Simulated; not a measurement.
# Cd16Te15Se: gaps at several levels of theory, part 4 of 4

How do gap and band edges of Cd16Te15Se move from rung to rung, and at what price?

DFT PBEsol, scalar-relativistic, plane waves, PAW. The steps go on from the part before. Steps at another level of theory say so in their titles or inputs.

## (6) The run at r2SCAN

input.yaml reads:

```yaml
crystal:
  lattice:
    - [-6.4636480804, 6.4636480804, -6.4636480804]
    - [6.4636480804, 6.4636480804, 6.4636480804]
    - [6.4636480804, -6.4636480804, -6.4636480804]
  atoms:
    - { symbol: Cd, position: [0.25, 0.0120487355, 0.75] }
    - { symbol: Cd, position: [0.0120487355, 0.25, 0.75] }
    - { symbol: Cd, position: [0.5018867464, 0.0008087028, 0.5008087028] }
    - { symbol: Cd, position: [0.7510780436, 0.4991912972, 0.75] }
    - { symbol: Cd, position: [0.25, 0.25, 0.5120487355] }
    - { symbol: Cd, position: [0.4991912972, 0.7510780436, 0.75] }
    - { symbol: Cd, position: [0.0008087028, 0.5018867464, 0.5008087028] }
    - { symbol: Cd, position: [0.7489219564, -0.0018867464, 0.2489219564] }
    - { symbol: Cd, position: [0.4991912972, 0.25, 0.2510780436] }
    - { symbol: Cd, position: [0.7489219564, 0.7489219564, 0.4981132536] }
    - { symbol: Cd, position: [0.0008087028, 0.0008087028, 0.0018867464] }
    - { symbol: Cd, position: [0.25, 0.4991912972, 0.2510780436] }
    - { symbol: Cd, position: [-0.0018867464, 0.7489219564, 0.2489219564] }
    - { symbol: Cd, position: [0.7510780436, 0.25, -0.0008087028] }
    - { symbol: Cd, position: [0.4879512645, 0.4879512645, -0.0120487355] }
    - { symbol: Cd, position: [0.25, 0.7510780436, -0.0008087028] }
    - { symbol: Se, position: [0.25, 0.25, 0.75] }
    - { symbol: Te, position: [0.0015150696, 0.4977863944, 0.75] }
    - { symbol: Te, position: [0.4977863944, 0.25, 0.5015150696] }
    - { symbol: Te, position: [0.75, 0.75, 0.75] }
    - { symbol: Te, position: [0.25, 0.4977863944, 0.5015150696] }
    - { symbol: Te, position: [0.4977863944, 0.0015150696, 0.75] }
    - { symbol: Te, position: [0.0022136056, 0.7537286753, 0.5022136056] }
    - { symbol: Te, position: [0.75, 0.25, 0.25] }
    - { symbol: Te, position: [0.4984849304, 0.4984849304, 0.2462713247] }
    - { symbol: Te, position: [0.7537286753, 0.0022136056, 0.5022136056] }
    - { symbol: Te, position: [0.0015150696, 0.25, -0.0022136056] }
    - { symbol: Te, position: [0.25, 0.75, 0.25] }
    - { symbol: Te, position: [0.0022136056, 0.0022136056, 0.2537286753] }
    - { symbol: Te, position: [0.7462713247, 0.4984849304, -0.0015150696] }
    - { symbol: Te, position: [0.4984849304, 0.7462713247, -0.0015150696] }
    - { symbol: Te, position: [0.25, 0.0015150696, -0.0022136056] }
basis:
  ecutwfc: 500
kpoints:
  mp_grid: { grid: [4, 4, 4] }
  band_path: { path: [[0.0, 0.0, 0.0], [0.05, 0.0, 0.0]], npoints: 1 }
hamiltonian:
  xc: r2scan
scf:
  occupations: { method: gaussian, width: 0.02 }
  n_extra_bands: 19
output:
  forces: true
  stress: true
  eigenvalues: true
```

Command:

```bash
$ dft run input.yaml --threads 8 --pin off --max-ram 22528MiB --backend cpu --events-out ev --progress --plain --runs-dir out
```

The log of the run:

```text
Warning: RAYON_NUM_THREADS=8 ignored (pool sized by the plan → 8); use --threads N
scf.n_extra_bands = 19 over 288 filled bands (N_el = 576.0): the run solves 307 bands
Engine: dft, x86_64-unknown-linux-gnu
Pseudopotentials: kind: paw
Pseudopotential: Cd, paw, valence charge 20, recommended cutoff 500 eV (meta_gga), Cd.paw
Pseudopotential: Se, paw, valence charge 16, recommended cutoff 500 eV (meta_gga), Se.paw
Pseudopotential: Te, paw, valence charge 16, recommended cutoff 500 eV (meta_gga), Te.paw
Functional definition: r2SCAN
  parameter k0 = 0.174
  parameter k1 = 0.065
  parameter a1 = 4.9479
  exchange = r2scan_x(k0 = k0, k1 = k1, a1 = a1)
  correlation = r2scan_c
Crystal: 32 atoms, lattice volume = 1080.172 Å³
Basis set: ecut = 500 eV, 27475 PW (Γ), exchange–correlation on 360×360×360 points (64 copies of the dense FFT grid, shifted against one another)
Bands: 307, of which v1, the nominal top of the filled ones, is band 288 counted from 1 (287 counted from 0)
Symmetry: 24 space group operations
Space group: I-43m (ITA 217), of the structure as read, at distance tolerance 1.0e-4 Å
k-points: 8 of 64 (time reversal used)
Non-local potential: Cd, projectors of the file, l = 0: 3, l = 1: 2, l = 2: 2, l = 3: 1
Non-local potential: Se, projectors of the file, l = 0: 2, l = 1: 2, l = 2: 3, l = 3: 1
Non-local potential: Te, projectors of the file, l = 0: 2, l = 1: 2, l = 2: 2, l = 3: 2
PAW form: soft (Blöchl's): semilocal exchange-correlation on the pseudo side does not see the compensation charge
PAW frozen core: Cd, regenerated for the run's functional (the file was generated under x = pbe(κ = 0.804, μ = 0.2195149727645171), c = pbe(β = 0.06672455060314922))
PAW frozen core: Se, regenerated for the run's functional (the file was generated under x = pbe(κ = 0.804, μ = 0.2195149727645171), c = pbe(β = 0.06672455060314922))
PAW frozen core: Te, regenerated for the run's functional (the file was generated under x = pbe(κ = 0.804, μ = 0.2195149727645171), c = pbe(β = 0.06672455060314922))
PAW one-centre angular grid: Cd, 590 points (default); XC on 160 Gauss nodes
PAW one-centre angular grid: Se, 590 points (default); XC on 160 Gauss nodes
PAW one-centre angular grid: Te, 590 points (default); XC on 160 Gauss nodes
Initial density: superposition of atomic densities (neutral atoms: chi_scale 0, normalization atom), corrected by the library's trained network
Initial wavefunctions: pseudopotential atomic-orbital guess
Functional: x = r2scan, c = r2scan; τ floored in thin density (d = 2e-4 eV/Å³)
SCF iter   1: F=—  HF=-242709.610980 eV  |F-HF|=—  |Δ(HF+E_count)|=         —  Δρ=4.51e-3  dr2=1.40e-1  dr2_τ=1.75e-1  ethr=1.77e-3  ⟨swp⟩=6.0  Hψ=9198  notcnv=0  defer=3
preconditioner: auto → Resta (q_TF=auto, 2.457 Å⁻¹)  ε∞=4.6  [insulator: Δε(μ)=1.176 eV  Ē_g=10.043 eV  σ=0.020 eV  W_gap=1.00  n_scr=248 (ndim 8)  ℏωp=19.2 eV  f_vac=0.191  D(μ)=0.00/eV (n_scr^D=0)  ε∞_Penn≈4.6]
SCF iter   2: F=—  HF=-242709.711282 eV  |F-HF|=—  |Δ(HF+E_count)|=   1.00e-1  Δρ=2.49e-3  dr2=3.32e-2  dr2_τ=5.92e-3  ethr=2.42e-5  ⟨swp⟩=3.0  Hψ=4944  notcnv=0  defer=108
SCF iter   3: F=—  HF=-242709.726514 eV  |F-HF|=—  |Δ(HF+E_count)|=   1.52e-2  Δρ=6.71e-4  dr2=4.66e-3  dr2_τ=1.93e-4  ethr=5.76e-6  ⟨swp⟩=2.1  Hψ=2777  notcnv=0  defer=108
SCF iter   4: F=—  HF=-242709.728891 eV  |F-HF|=—  |Δ(HF+E_count)|=   2.38e-3  Δρ=1.51e-4  dr2=5.31e-4  dr2_τ=1.37e-5  ethr=8.09e-7  ⟨swp⟩=2.0  Hψ=4652  notcnv=0  defer=108
SCF iter   5: F=—  HF=-242709.729037 eV  |F-HF|=—  |Δ(HF+E_count)|=   1.45e-4  Δρ=5.55e-5  dr2=6.23e-5  dr2_τ=2.00e-6  ethr=9.21e-8  ⟨swp⟩=2.0  Hψ=4140  notcnv=0  defer=108
SCF iter   6: F=—  HF=-242709.729638 eV  |F-HF|=—  |Δ(HF+E_count)|=   6.02e-4  Δρ=2.82e-5  dr2=9.38e-6  dr2_τ=4.24e-7  ethr=1.08e-8  ⟨swp⟩=2.0  Hψ=4140  notcnv=0  defer=108
SCF iter   7: F=—  HF=-242709.729640 eV  |F-HF|=—  |Δ(HF+E_count)|=   1.76e-6  Δρ=9.03e-6  dr2=1.19e-6  dr2_τ=3.13e-8  ethr=1.63e-9  ⟨swp⟩=2.0  Hψ=4134  notcnv=0  defer=108
SCF iter   8: F=-242709.729640 eV  HF=-242709.729640 eV  |F-HF|=2.33e-8  |Δ(HF+E_count)|=   5.46e-7  Δρ=2.34e-6  dr2=6.14e-8  dr2_τ=3.10e-9  ethr=1.74e-11  ⟨swp⟩=8.1  Hψ=13520  notcnv=0
SCF 1 converged in 8 iterations: F = -242709.729640 eV  dr2 = 6.14e-8
NSCF: frozen V_eff on 2 k-points
SCF converged after 8 iterations
Free energy (F): -242709.729640 eV
Harris-Foulkes:  -242709.729640 eV  (|F-HF|=2.33e-8)
Internal energy: -242709.729640 eV  (E = F + TS)
E sigma→0 (E₀):  -242709.729640 eV
Fermi energy:    7.784373 eV
--- Per-component energies (eV) ---
  E_band       = -13358.245684
  E_kinetic    = 10913.067791
  E_local      = -87939.526180  (includes V_loc(G=0)·N_el)
  E_nonlocal   = -4696.411709
  E_hartree    = 44175.742270
  E_xc         = -4520.968048
  E_vxc        = -5719.320097  (∫ρ·V_xc dr)
  E_paw        = -137924.703765  (= ΣΔE_a)
  E_vpaw       = -14653.623807  (= ΣTr[D̂ρ^β])
  E_aug_tail   = -0.000674  (compensation charges beyond the density's cutoff)
  E_vtau       = 386.069250  (kinetic-family band-sum trace: ∫τ·v_τ [+ j·A + Jᵃ·Aᵃ] dr)
  E_ewald      = -62710.401055
  E_core_change = -6.528269  (= ΣΔE_core)
  E_smearing   = -0.000000  (= −TS)
  E_closure    = -0.000000  (closes the sum)
  Σ components = -242709.729640   (vs F -242709.729640, Δ=0.00e0)
--- Forces (eV/Å), atoms counted from 1 ---
  atom   1  Cd     0.01132508     0.01132508     0.01132508
  atom   2  Cd    -0.01132508     0.01132508    -0.01132508
  atom   3  Cd    -0.00784159     0.00260640    -0.00260640
  atom   4  Cd    -0.00260640     0.00784159    -0.00260640
  atom   5  Cd     0.01132508    -0.01132508    -0.01132508
  atom   6  Cd     0.00260640     0.00784159     0.00260640
  atom   7  Cd     0.00260640     0.00260640     0.00784159
  atom   8  Cd    -0.00260640    -0.00260640     0.00784159
  atom   9  Cd     0.00260640    -0.00260640    -0.00784159
  atom  10  Cd    -0.00260640    -0.00784159     0.00260640
  atom  11  Cd     0.00260640    -0.00784159    -0.00260640
  atom  12  Cd     0.00784159    -0.00260640    -0.00260640
  atom  13  Cd    -0.00784159    -0.00260640     0.00260640
  atom  14  Cd    -0.00260640     0.00260640    -0.00784159
  atom  15  Cd    -0.01132508    -0.01132508     0.01132508
  atom  16  Cd     0.00784159     0.00260640     0.00260640
  atom  17  Se    -0.00000000     0.00000000     0.00000000
  atom  18  Te    -0.00519945    -0.00748012    -0.00519945
  atom  19  Te     0.00519945    -0.00519945     0.00748012
  atom  20  Te    -0.00000000     0.00000000     0.00000000
  atom  21  Te    -0.00748012    -0.00519945    -0.00519945
  atom  22  Te     0.00519945    -0.00748012     0.00519945
  atom  23  Te     0.00519945     0.00519945    -0.00748012
  atom  24  Te    -0.00000000     0.00000000     0.00000000
  atom  25  Te    -0.00519945     0.00748012     0.00519945
  atom  26  Te     0.00748012     0.00519945    -0.00519945
  atom  27  Te    -0.00519945     0.00519945     0.00748012
  atom  28  Te    -0.00000000     0.00000000    -0.00000000
  atom  29  Te     0.00519945     0.00748012    -0.00519945
  atom  30  Te     0.00748012    -0.00519945     0.00519945
  atom  31  Te    -0.00519945    -0.00519945    -0.00748012
  atom  32  Te    -0.00748012     0.00519945     0.00519945
  max |Σ_I F_I| component: 8.67e-17 eV/Å
--- Stress (GPa, compression-positive) ---
        1.358776       0.000000      -0.000000
       -0.000000       1.358776       0.000000
        0.000000       0.000000       1.358776
  P = ⅓ Tr σ = 1.3588 GPa (13.588 kbar)
--- Band table (eV; the first three rows and the last of 8) ---
  k-point 0: bands = ["-97.7453", "-97.7453", "-97.7453", "-97.7452", "-97.7335", "-97.7335", "-97.7335", "-97.7335", "-97.7335", "-97.7335", "-97.7335", "-97.7335", "-97.7335", "-97.7335", "-97.7335", "-97.7335", "-57.9046", "-57.9046", "-57.9046", "-57.9046", "-57.9046", "-57.9045", "-57.9045", "-57.9045", "-57.8891", "-57.8890", "-57.8890", "-57.8890", "-57.8868", "-57.8868", "-57.8868", "-57.8868", "-57.8868", "-57.8868", "-57.8867", "-57.8867", "-57.8867", "-57.8867", "-57.8867", "-57.8867", "-57.8856", "-57.8856", "-57.8856", "-57.8856", "-57.8856", "-57.8856", "-57.8856", "-57.8856", "-57.8856", "-57.8856", "-57.8856", "-57.8856", "-57.8844", "-57.8843", "-57.8843", "-57.8843", "-57.8843", "-57.8843", "-57.8843", "-57.8843", "-57.8843", "-57.8843", "-57.8843", "-57.8843", "-40.6432", "-40.6432", "-40.6432", "-40.6390", "-40.6390", "-29.5742", "-29.5742", "-29.5742", "-29.5741", "-29.5741", "-29.5741", "-29.5740", "-29.5740", "-29.5740", "-29.5739", "-29.5739", "-29.5739", "-29.5713", "-29.5713", "-29.5713", "-29.5712", "-29.5711", "-29.5711", "-29.5711", "-29.5710", "-29.5710", "-29.5708", "-29.5708", "-29.5708", "-29.5682", "-29.5682", "-29.5682", "-29.5676", "-29.5676", "-29.5676", "-29.5675", "-29.5675", "-29.5674", "-29.5674", "-29.5674", "-29.5672", "-29.5671", "-29.5671", "-29.5671", "-29.5645", "-29.5645", "-29.5645", "-29.5645", "-29.5645", "-29.5645", "-29.5620", "-29.5620", "-29.5619", "-29.5619", "-29.5619", "-29.5618", "-29.5618", "-29.5618", "-29.5618", "-29.5618", "-29.5618", "-29.5614", "-29.5569", "-29.5569", "-29.5569", "-29.5565", "-29.5562", "-29.5562", "-29.5562", "-29.5562", "-29.5562", "-29.5562", "-29.5562", "-29.5562", "-29.5562", "-29.5560", "-29.5560", "-29.5523", "-29.5523", "-29.5523", "-5.8187", "-4.2865", "-3.9183", "-3.9183", "-3.9183", "-3.9144", "-3.9144", "-3.9144", "-3.9117", "-3.9117", "-3.9117", "-3.8970", "-3.8970", "-3.8002", "-3.7883", "-3.7883", "-1.3952", "-1.3952", "-1.3952", "-1.3207", "-1.3207", "-1.3207", "-1.3184", "-1.3184", "-1.3083", "-1.3067", "-1.3067", "-1.3067", "-1.3042", "-1.3042", "-1.3042", "-1.2996", "-1.2996", "-1.2996", "-1.2991", "-1.2991", "-1.2991", "-1.2958", "-1.2958", "-1.2953", "-1.2947", "-1.2947", "-1.2947", "-1.2192", "-1.2192", "-1.2192", "-1.2185", "-1.2185", "-1.2185", "-1.2111", "-1.2111", "-1.2111", "-1.1258", "-1.1258", "-1.1246", "-1.1246", "-1.1246", "-1.1209", "-1.1209", "-1.1209", "-1.1158", "-1.1158", "-1.1158", "-1.1156", "-1.1151", "-1.1151", "-1.1133", "-1.1133", "-1.1133", "-1.1128", "-1.1128", "-1.1128", "-1.1118", "-1.1112", "-1.1112", "-1.1112", "-1.1071", "-1.1071", "-1.0763", "-1.0763", "-1.0763", "-0.8774", "-0.8288", "-0.8288", "-0.8288", "-0.8141", "-0.8141", "-0.8137", "-0.8137", "-0.8137", "-0.8042", "-0.8042", "-0.8042", "-0.6073", "-0.5784", "-0.5784", "2.8547", "2.8547", "2.8547", "3.3322", "3.4312", "3.4312", "3.4312", "3.4807", "3.4807", "3.4807", "3.4875", "3.4875", "3.5025", "3.5025", "3.5025", "4.8866", "4.8866", "4.8866", "5.0160", "5.0222", "5.0222", "5.0222", "5.0302", "5.0302", "5.0302", "5.0635", "5.0635", "5.2587", "5.2587", "5.2587", "5.3016", "5.3016", "5.3016", "6.2235", "6.2235", "6.2235", "6.3672", "6.3672", "6.3937", "6.3937", "6.3937", "6.4212", "6.4231", "6.4231", "6.4231", "7.1732", "7.1732", "7.1732", "8.3952", "10.0785", "10.0785", "10.0838", "10.2211", "10.2211", "10.2211", "10.5585", "10.7469", "10.7469", "10.7469", "10.7739", "10.7739", "10.8162", "10.8162", "10.8162", "10.8261", "10.8261", "10.8261"]
[... 3 lines left out ...]
```

Wall time 7.1 min (8 threads of AMD EPYC (Zen 3), shared host); peak memory 14 GiB.

Levels at named points, in eV from the top of the last band filled by count:

| point | band 286 | band 287 | band 288 | band 289 | band 290 | band 291 |
| --- | --- | --- | --- | --- | --- | --- |
| Γ | 0.00 | 0.00 | 0.00 | 1.22 | 2.91 | 2.91 |
| near G | -0.05 | -0.01 | 0.00 | 1.27 | 2.91 | 2.92 |

## (7) The ladder

| level | k mesh | gap (eV) | least direct gap (eV) | top at | bottom at | CPU time (s) |
| --- | --- | --- | --- | --- | --- | --- |
| PBEsol | 4×4×4 | 0.61 | 0.61 | Γ | Γ | 1400 |
| r2SCAN | 4×4×4 | 1.22 | 1.22 | Γ | Γ | 2100 |

Gaps are by band count over the mesh and the named points; a gap of 0 means that the bands overlap or touch.

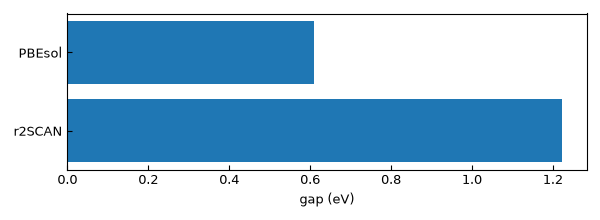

The gap at each level.

## (8) Summary of results

The summary covers parts 1 to 4. Changes of volume or cell count from the first structure of part 1.

```
                                                               quantity                                                                         value
                                            relaxed cell (conventional)  a = 12.927 Å, b = 12.927 Å, c = 12.927 Å, α = 90.00°, β = 90.00°, γ = 90.00°
                                                   space group (0.01 Å)                                                               I-43m (No. 217)
                                                                 volume                                                                 33.76 Å³/atom
formation energy (elements from runs with the same settings, not shown)                                                                 -0.40 eV/atom
                                                            gap, PBEsol                                                               0.61 eV, direct
                                                            gap, r2SCAN                                                               1.22 eV, direct
```

**Reading.** The cell grew by 3.3 % in volume on relaxing. The gap runs from 0.61 eV (PBEsol) to 1.22 eV (r2SCAN). These runs have no spin-orbit coupling; with Te it would split and shift bands.

These are semilocal Kohn-Sham gaps, which aren't the measured quantity. Such gaps usually fall short of the measured ones; spin-orbit coupling, left out here, narrows gaps with Te, so the two errors partly cancel.
